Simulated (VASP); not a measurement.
## XPS shifts in Ru2Au3

Wanted: the chemical shifts that photoemission would resolve in Ru2Au3.

Method: PBE; plane waves and PAW (Au, Ru_pv), in the first sound run; inputs show where later runs differ, in VASP 6.6.1.

## Step 1: Set-up

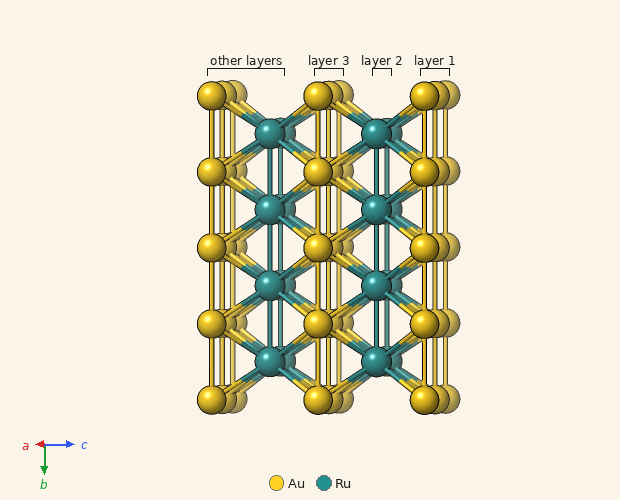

Start, viewed from the side, with the c axis across the page; gold yellow, ruthenium teal. 1×2×1 cells are drawn. Some periodic images of atoms are drawn too.

The cell holds 20 atoms: 12 Au and 8 Ru. Cell: a = 5.883 Å, b = 5.883 Å, c = 22.320 Å, α = 90.0°, β = 90.0°, γ = 90.0°. It derives from Au. Ru replaces host atoms (under the top layer, both faces). Regions: layer 1, 4 atoms (4 Au); layer 2, 4 atoms (4 Ru); layer 3, 4 atoms (4 Au); other layers, 8 atoms (4 Ru and 4 Au). Vacuum lies along c.

## Step 2: Relaxation

The free atoms are relaxed first inside the given cell, which is kept (ISIF = 0), since local probes depend on the positions.

Contents of INCAR:

```
SYSTEM = Ru2Au3
PREC = Normal
ENCUT = 330
EDIFF = 1E-05
NELM = 100
ISMEAR = 0
SIGMA = 0.1
LREAL = Auto
ALGO = Fast
GGA = PE
NBANDS = 151
LWAVE = .FALSE.
LCHARG = .FALSE.
NCORE = 8
IBRION = 2
NSW = 50
ISIF = 0
EDIFFG = -0.05
```

Contents of POSCAR:

```
Ru2Au3
1.0
    5.8831284195      0.0000000000      0.0000000000
    0.0000000000      5.8831284195      0.0000000000
    0.0000000000      0.0000000000     22.3200000000
Au Ru
12 8
Selective dynamics
Direct
    0.0000000000      0.0000000000      0.6863799280  T T T
    0.5000000000      0.0000000000      0.6863799280  T T T
    0.0000000000      0.5000000000      0.6863799280  T T T
    0.5000000000      0.5000000000      0.6863799280  T T T
    0.0000000000      0.0000000000      0.5000000000  F F F
    0.5000000000      0.0000000000      0.5000000000  F F F
    0.0000000000      0.5000000000      0.5000000000  F F F
    0.5000000000      0.5000000000      0.5000000000  F F F
    0.0000000000      0.0000000000      0.3136200720  T T T
    0.5000000000      0.0000000000      0.3136200720  T T T
    0.0000000000      0.5000000000      0.3136200720  T T T
    0.5000000000      0.5000000000      0.3136200720  T T T
    0.2500000000      0.2500000000      0.5931899640  T T T
    0.7500000000      0.2500000000      0.5931899640  T T T
    0.2500000000      0.7500000000      0.5931899640  T T T
    0.7500000000      0.7500000000      0.5931899640  T T T
    0.2500000000      0.2500000000      0.4068100360  T T T
    0.7500000000      0.2500000000      0.4068100360  T T T
    0.2500000000      0.7500000000      0.4068100360  T T T
    0.7500000000      0.7500000000      0.4068100360  T T T
```

Contents of KPOINTS:

```
Automatic mesh
0
Gamma
3 3 1
0 0 0
```

The projector-augmented-wave data sets are Au and Ru_pv (PBE family, release 64).

On the command line:

```bash
$ mpirun -np 8 vasp_std
```

Log:

```text
[banner, memory and clock lines left out]
running    8 mpi-ranks, on    1 nodes
 distrk:  each k-point on    8 cores,    1 groups
 distr:  one band on    8 cores,    1 groups

 POSCAR found type information on POSCAR AuRu
 POSCAR found :  2 types and      20 ions
|                                                                             |
|           W    W    AA    RRRRR   N    N  II  N    N   GGGG   !!!           |
|           W    W   A  A   R    R  NN   N  II  NN   N  G    G  !!!           |
|           W    W  A    A  R    R  N N  N  II  N N  N  G       !!!           |
|           W WW W  AAAAAA  RRRRR   N  N N  II  N  N N  G  GGG   !            |
|           WW  WW  A    A  R   R   N   NN  II  N   NN  G    G                |
|           W    W  A    A  R    R  N    N  II  N    N   GGGG   !!!           |
|                                                                             |
|     For optimal performance we recommend to set                             |
|       NCORE = 2 up to number-of-cores-per-socket                            |
|     NCORE specifies how many cores store one orbital (NPAR=cpu/NCORE).      |
|     This setting can greatly improve the performance of VASP for DFT.       |
|     The default, NCORE=1 might be grossly inefficient on modern             |
|     multi-core architectures or massively parallel machines. Do your        |
|     Unfortunately you need to use the default for GW and RPA                |
|     calculations (for HF NCORE is supported but not extensively tested      |
|     yet).                                                                   |
|                                                                             |

 LDA part: xc-table for (Slater+PW92), standard interpolation
 POSCAR, INCAR and KPOINTS ok, starting setup
 FFT: planning ... GRIDC
 FFT: planning ... GRID_SOFT
 FFT: planning ... GRID
 WAVECAR not read
 entering main loop
       N       E                     dE             d eps       ncg     rms          rms(c)
DAV:   1     0.146435604604E+04    0.14644E+04   -0.10673E+05  1050   0.103E+03
DAV:   2    -0.384663372839E+02   -0.15028E+04   -0.14292E+04  1021   0.301E+02
DAV:   3    -0.103671544876E+03   -0.65205E+02   -0.60522E+02  1004   0.557E+01
DAV:   4    -0.105603046987E+03   -0.19315E+01   -0.19143E+01  1100   0.861E+00
DAV:   5    -0.105690412434E+03   -0.87365E-01   -0.87322E-01  1253   0.160E+00    0.278E+01
RMM:   6    -0.985385852527E+02    0.71518E+01   -0.33654E+01   910   0.139E+01    0.222E+01
RMM:   7    -0.979546639101E+02    0.58392E+00   -0.99989E+00   910   0.789E+00    0.120E+01
RMM:   8    -0.969931832547E+02    0.96148E+00   -0.44569E+00   908   0.518E+00    0.838E+00
RMM:   9    -0.965288489438E+02    0.46433E+00   -0.57945E-01   911   0.175E+00    0.291E+00
RMM:  10    -0.964686638055E+02    0.60185E-01   -0.10238E-01   913   0.697E-01    0.422E-01
RMM:  11    -0.964680446025E+02    0.61920E-03   -0.17914E-02   921   0.272E-01    0.297E-01
RMM:  12    -0.964679651635E+02    0.79439E-04   -0.36999E-03   926   0.147E-01    0.941E-02
RMM:  13    -0.964679986169E+02   -0.33453E-04   -0.17517E-03   935   0.826E-02    0.775E-02
RMM:  14    -0.964680226945E+02   -0.24078E-04   -0.39461E-04   949   0.418E-02    0.242E-02
RMM:  15    -0.964681153897E+02   -0.92695E-04   -0.13376E-04   851   0.207E-02    0.165E-02
RMM:  16    -0.964681913398E+02   -0.75950E-04   -0.24515E-05   572   0.125E-02    0.619E-03
RMM:  17    -0.964682181214E+02   -0.26782E-04   -0.98832E-06   531   0.717E-03    0.290E-03
RMM:  18    -0.964682578774E+02   -0.39756E-04   -0.10232E-05   534   0.675E-03    0.267E-03
RMM:  19    -0.964682607095E+02   -0.28321E-05   -0.31487E-06   493   0.388E-03
   1 F= -.96468261E+02 E0= -.96330959E+02  d E =-.964683E+02
 curvature:   0.00 expect dE= 0.000E+00 dE for cont linesearch  0.000E+00
 trial: gam= 0.00000 g(F)=  0.338E+00 g(S)=  0.000E+00 ort = 0.000E+00 (trialstep = 0.100E+01)
 search vector abs. value=  0.338E+00
 bond charge predicted
       N       E                     dE             d eps       ncg     rms          rms(c)
DAV:   1    -0.966786222386E+02   -0.21036E+00   -0.10656E+02   934   0.221E+01    0.847E-01
RMM:   2    -0.967842321625E+02   -0.10561E+00   -0.10729E+00   910   0.327E+00    0.937E-01
RMM:   3    -0.967931592671E+02   -0.89271E-02   -0.18436E-01   920   0.125E+00    0.525E-01
RMM:   4    -0.967934723612E+02   -0.31309E-03   -0.37682E-02   928   0.535E-01    0.506E-01
RMM:   5    -0.967914157809E+02    0.20566E-02   -0.10638E-02   912   0.280E-01    0.308E-01
RMM:   6    -0.967912522922E+02    0.16349E-03   -0.67503E-03   916   0.200E-01    0.111E-01
RMM:   7    -0.967909544472E+02    0.29785E-03   -0.82574E-04   909   0.796E-02    0.477E-02
RMM:   8    -0.967908917245E+02    0.62723E-04   -0.97273E-04   862   0.595E-02    0.210E-02
RMM:   9    -0.967908876953E+02    0.40292E-05   -0.10422E-04   781   0.247E-02    0.114E-02
RMM:  10    -0.967908902724E+02   -0.25771E-05   -0.23381E-05   557   0.109E-02
   2 F= -.96790890E+02 E0= -.96653582E+02  d E =-.322630E+00
[...]
3 F= -.97559252E+02 E0= -.97422719E+02  d E =-.109099E+01
[...]
4 F= -.97764025E+02 E0= -.97639000E+02  d E =-.129576E+01
[...]
5 F= -.97948804E+02 E0= -.97816213E+02  d E =-.148054E+01
[...]
6 F= -.98325994E+02 E0= -.98210514E+02  d E =-.377190E+00
[...]
7 F= -.98826769E+02 E0= -.98746375E+02  d E =-.877965E+00
[...]
8 F= -.98850064E+02 E0= -.98776851E+02  d E =-.901259E+00
 curvature:  -4.40 expect dE=-0.258E-01 dE for cont linesearch -0.111E-01
 ZBRENT: bracketing found
 ZBRENT: interpolating
 opt :   4.7046  next Energy=   -98.857145 (dE=-0.908E+00)
 bond charge predicted
       N       E                     dE             d eps       ncg     rms          rms(c)
DAV:   1    -0.987272665090E+02    0.12279E+00   -0.26409E+01   962   0.244E+01    0.828E-01
RMM:   2    -0.988494711089E+02   -0.12220E+00   -0.12599E+00   911   0.388E+00    0.426E-01
RMM:   3    -0.988542396843E+02   -0.47686E-02   -0.88028E-02   916   0.956E-01    0.249E-01
RMM:   4    -0.988564096851E+02   -0.21700E-02   -0.20221E-02   969   0.356E-01    0.231E-01
RMM:   5    -0.988567449173E+02   -0.33523E-03   -0.25116E-03   955   0.137E-01    0.114E-01
RMM:   6    -0.988568760383E+02   -0.13112E-03   -0.66664E-04   965   0.674E-02    0.467E-02
RMM:   7    -0.988568643130E+02    0.11725E-04   -0.20649E-04   955   0.334E-02    0.207E-02
RMM:   8    -0.988568716304E+02   -0.73174E-05   -0.50960E-05   663   0.147E-02
   9 F= -.98856872E+02 E0= -.98782455E+02  d E =-.908067E+00
 curvature:  -2.80 expect dE=-0.769E-03 dE for cont linesearch -0.437E-03
 trial: gam=-0.00329 g(F)=  0.275E-03 g(S)=  0.000E+00 ort = 0.978E-02 (trialstep = 0.194E+01)
 search vector abs. value=  0.217E-03
 reached required accuracy - stopping structural energy minimisation
```

The job ended after 1.9 min (8 MPI ranks of Intel Xeon Platinum 8259CL at 2.50GHz (Skylake/Cascade Lake), shared host; peak memory 1.1 GiB; 15 min of CPU time).

Lines that name or quote the potential files are left out of all logs, and their timing lines are given in words.

Parts of OUTCAR (step 2):

```text
ion  position               nearest neighbor table
   1  0.000  0.000  0.686-  13 2.94  14 2.94  15 2.94  16 2.94   2 2.94   3 2.94   3 2.94   2 2.94

  LATTYP: Found a simple tetragonal cell.
 ALAT       =     5.8831284195
 C/A-ratio  =     3.7938998452

 Subroutine GETGRP returns: Found 16 space group operations
 (whereof 16 operations were pure point group operations)

The static configuration has the point symmetry D_4h.

 Found      3 irreducible k-points:

   k-points           NKPTS =      3   k-points in BZ     NKDIM =      3   number of bands    NBANDS=    151

   dimension x,y,z NGX =    28 NGY =   28 NGZ =  100
   dimension x,y,z NGXF=    56 NGYF=   56 NGZF=  200

   ENCUT  =  330.0 eV  24.25 Ry    4.92 a.u.   8.71  8.71 33.06*2*pi/ulx,y,z

   NELECT =     244.0000    total number of electrons

 k-points in reciprocal lattice and weights: Automatic mesh
   0.00000000  0.00000000  0.00000000       0.111
   0.33333333  0.00000000  0.00000000       0.444
   0.33333333  0.33333333  0.00000000       0.444

 average (electrostatic) potential at core
       1 -71.9156       2 -71.9156       3 -71.9156       4 -71.9156       5 -72.8336
       6 -72.8336       7 -72.8336       8 -72.8336       9 -71.9156      10 -71.9156
      11 -71.9156      12 -71.9156      13 -78.1658      14 -78.1658      15 -78.1658
      16 -78.1658      17 -78.1658      18 -78.1658      19 -78.1658      20 -78.1658

 E-fermi :   1.2988

 k-point     1 :       0.0000    0.0000    0.0000
  band No.  band energies     occupation
    ...
    113       1.0261      1.99989
    114       1.0410      1.99973
    115       1.0410      1.99973
    116       1.3184      0.78253
    117       1.3184      0.78253
    118       1.4482      0.03469
    119       1.4558      0.02648
    120       1.4558      0.02648
    121       1.5084      0.00304
    122       1.5084      0.00304
    ...

 k-point     2 :       0.3333    0.0000    0.0000
  band No.  band energies     occupation
    ...
    118       0.9418      2.00000
    119       1.0589      1.99931
    120       1.1010      1.99485
    121       1.1631      1.94509
    122       1.2954      1.03882
    123       1.4104      0.11471
    124       1.4209      0.08433
    125       1.6932      0.00000
    126       1.6985      0.00000
    127       1.7897      0.00000
    ...

 k-point     3 :       0.3333    0.3333    0.0000
  band No.  band energies     occupation
    ...
    121       1.1252      1.98594
    122       1.2378      1.61230
    123       1.2402      1.59282
    124       1.2699      1.31740
    125       1.2699      1.31740
    126       1.4415      0.04369
    127       1.4415      0.04369
    128       1.4689      0.01615
    129       1.5955      0.00003
    130       1.5955      0.00003
    ...

  energy-cutoff  :      330.00
  volume of cell :      772.52
      direct lattice vectors                 reciprocal lattice vectors
     5.883128420  0.000000000  0.000000000     0.169977592  0.000000000  0.000000000
     0.000000000  5.883128420  0.000000000     0.000000000  0.169977592  0.000000000
     0.000000000  0.000000000 22.320000000     0.000000000  0.000000000  0.044802867

 POSITION                                       TOTAL-FORCE (eV/Angst)
 -----------------------------------------------------------------------------------
      0.00000      0.00000     14.82177        -0.000000     -0.000000     -0.026113
      2.94156      0.00000     14.82177         0.000000     -0.000000     -0.026113
      0.00000      2.94156     14.82177         0.000000      0.000000     -0.026113
      2.94156      2.94156     14.82177        -0.000000     -0.000000     -0.026113
      0.00000      0.00000     11.16000         0.000000     -0.000000      0.000000
      2.94156      0.00000     11.16000        -0.000000     -0.000000      0.000000
      0.00000      2.94156     11.16000         0.000000      0.000000      0.000000
      2.94156      2.94156     11.16000        -0.000000     -0.000000      0.000000
      0.00000      0.00000      7.49823         0.000000      0.000000      0.026113
      2.94156      0.00000      7.49823         0.000000     -0.000000      0.026113
      0.00000      2.94156      7.49823         0.000000      0.000000      0.026113
      2.94156      2.94156      7.49823         0.000000     -0.000000      0.026113
      1.47078      1.47078     12.96957         0.000000     -0.000000     -0.005589
      4.41235      1.47078     12.96957         0.000000     -0.000000     -0.005589
      1.47078      4.41235     12.96957         0.000000     -0.000000     -0.005589
      4.41235      4.41235     12.96957        -0.000000      0.000000     -0.005589
      1.47078      1.47078      9.35043        -0.000000     -0.000000      0.005589
      4.41235      1.47078      9.35043        -0.000000     -0.000000      0.005589
      1.47078      4.41235      9.35043         0.000000      0.000000      0.005589
      4.41235      4.41235      9.35043        -0.000000      0.000000      0.005589
 -----------------------------------------------------------------------------------
    total drift:                                0.000000      0.000000      0.000000

  FREE ENERGIE OF THE ION-ELECTRON SYSTEM (eV)
  ---------------------------------------------------
  free  energy   TOTEN  =       -98.8568716304 eV

  energy  without entropy=      -98.7080389678  energy(sigma->0) =      -98.78245530

 reached required accuracy - stopping structural energy minimisation
```

CONTCAR:

```
Ru2Au3
   1.00000000000000
     5.8831284195000002    0.0000000000000000    0.0000000000000000
     0.0000000000000000    5.8831284195000002    0.0000000000000000
     0.0000000000000000    0.0000000000000000   22.3200000000000003
  Au              Ru
    12     8
Selective dynamics
Direct
     0.0000000000000000    0.0000000000000000    0.6640575775286556   T   T   T
     0.5000000000000000    0.0000000000000000    0.6640575775286556   T   T   T
     0.0000000000000000    0.5000000000000000    0.6640575775286556   T   T   T
     0.5000000000000000    0.5000000000000000    0.6640575775286556   T   T   T
     0.0000000000000000    0.0000000000000000    0.5000000000000000   F   F   F
     0.5000000000000000    0.0000000000000000    0.5000000000000000   F   F   F
     0.0000000000000000    0.5000000000000000    0.5000000000000000   F   F   F
     0.5000000000000000    0.5000000000000000    0.5000000000000000   F   F   F
     0.0000000000000000    0.0000000000000000    0.3359424224713443   T   T   T
     0.5000000000000000    0.0000000000000000    0.3359424224713443   T   T   T
     0.0000000000000000    0.5000000000000000    0.3359424224713443   T   T   T
     0.5000000000000000    0.5000000000000000    0.3359424224713443   T   T   T
     0.2500000000000000    0.2500000000000000    0.5810740909318187   T   T   T
     0.7500000000000000    0.2500000000000000    0.5810740909318187   T   T   T
     0.2500000000000000    0.7500000000000000    0.5810740909318187   T   T   T
     0.7500000000000000    0.7500000000000000    0.5810740909318187   T   T   T
     0.2500000000000000    0.2500000000000000    0.4189259090681815   T   T   T
     0.7500000000000000    0.2500000000000000    0.4189259090681815   T   T   T
     0.2500000000000000    0.7500000000000000    0.4189259090681815   T   T   T
     0.7500000000000000    0.7500000000000000    0.4189259090681815   T   T   T
```

The run keeps the 16 symmetry operations of its start, so it cannot find a distortion of lower symmetry.

The steps of the relaxation:

```tsv
step	energy less that of the first step (eV)	largest force (eV/Å)
1	0.0000	0.9288
2	-0.3226	0.8246
3	-1.0910	0.5047
4	-1.2958	1.3245
5	-1.4805	0.9036
6	-1.8577	0.6993
7	-2.3585	0.1642
8	-2.3818	0.1206
9	-2.3886	0.0261
```

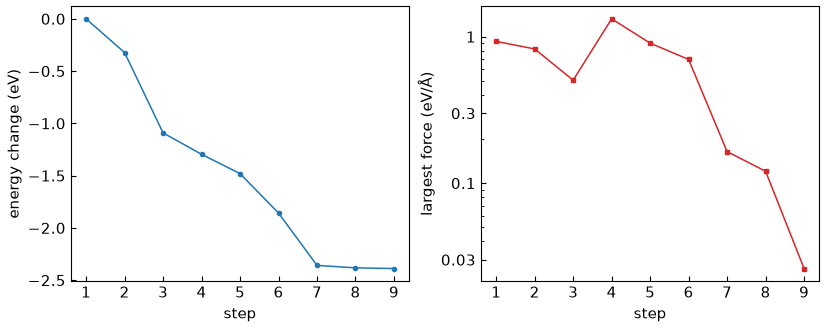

Energy and largest force along the relaxation.

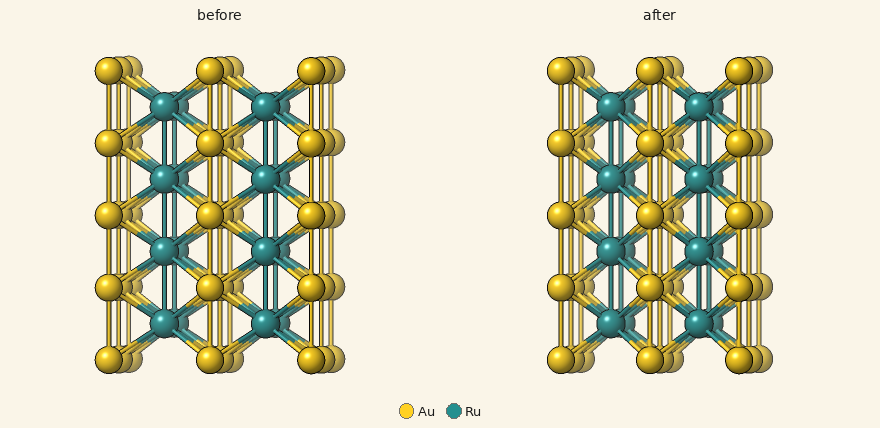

The structure before and after the relaxation, drawn at the same scale.

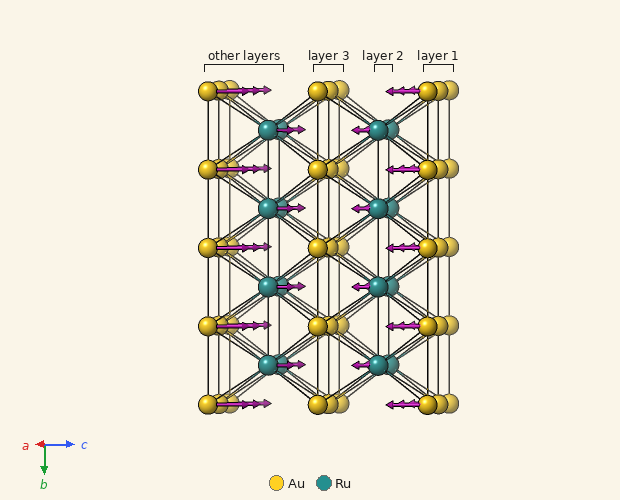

Displacements in the relaxation, exaggerated; the longest in the cell stands for 0.50 Å. 1×2×1 cells are drawn. Some periodic images of atoms are drawn too.

The atoms that moved most (Å):

```tsv
atom	dx	dy	dz	length
Au1	0.000	0.000	-0.498	0.498
Au2	0.000	0.000	-0.498	0.498
Au3	0.000	0.000	-0.498	0.498
Au4	0.000	0.000	-0.498	0.498
Au12	0.000	0.000	0.498	0.498
Au11	0.000	0.000	0.498	0.498
Au10	0.000	0.000	0.498	0.498
Au9	0.000	0.000	0.498	0.498
```

Final coordinates:

```xyz
20
Lattice="5.8831 0.0000 0.0000 0.0000 5.8831 0.0000 0.0000 0.0000 22.3200" Properties=species:S:1:pos:R:3
Au    0.0000    0.0000   14.8218
Au    2.9416    0.0000   14.8218
Au    0.0000    2.9416   14.8218
Au    2.9416    2.9416   14.8218
Au    0.0000    0.0000   11.1600
Au    2.9416    0.0000   11.1600
Au    0.0000    2.9416   11.1600
Au    2.9416    2.9416   11.1600
Au    0.0000    0.0000    7.4982
Au    2.9416    0.0000    7.4982
Au    0.0000    2.9416    7.4982
Au    2.9416    2.9416    7.4982
Ru    1.4708    1.4708   12.9696
Ru    4.4123    1.4708   12.9696
Ru    1.4708    4.4123   12.9696
Ru    4.4123    4.4123   12.9696
Ru    1.4708    1.4708    9.3504
Ru    4.4123    1.4708    9.3504
Ru    1.4708    4.4123    9.3504
Ru    4.4123    4.4123    9.3504
```

Numbers from this step:

```
free energy (TOTEN)     : -98.8569 eV
energy at zero smearing : -98.7825 eV
Fermi energy            : 1.299 eV
```

The forces on the free atoms are under 0.05 eV/Å.

[end of part 1 of 3]

[Lines on the potential files, build, host, timing and source positions are cut from VASP's logs without a mark.]

[Logs are printed without paths, hosts, clocks, repeated set-up lines and the standing remarks that a program may print on its own settings, such as how far it seeks lower states.]

[Hosts, paths, dates, database ids (printed as entryN), source tags and the programs' standing remarks are cut or masked in the printed files.]
